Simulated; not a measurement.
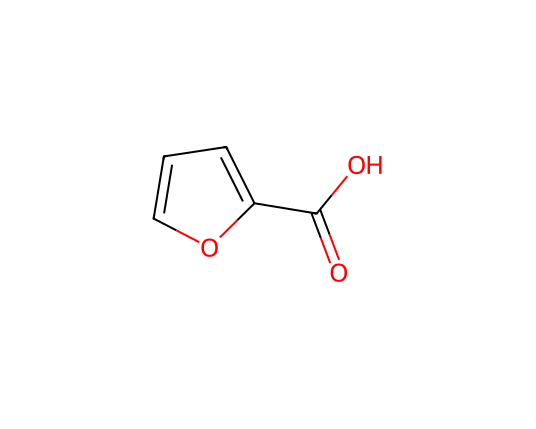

The picture comes from a calculation with the program.

Skeletal drawing of a molecule.

**Give its SMILES.**

O=C(O)c1ccco1

**Give the formula, hydrogens included.**

C5H4O3.

**An optimisation with PBE0-D4/def2-TZVP gave a structure of which point group?**

Cs. Other conformers may differ.

Cost: the PBE0-D4/def2-TZVP relaxation behind this (12 atoms in its input) took 51 s (wall time) on one NVIDIA H100 GPU, with 2 threads of AMD EPYC 7R13. The host and GPU were shared, and the program was a development build.
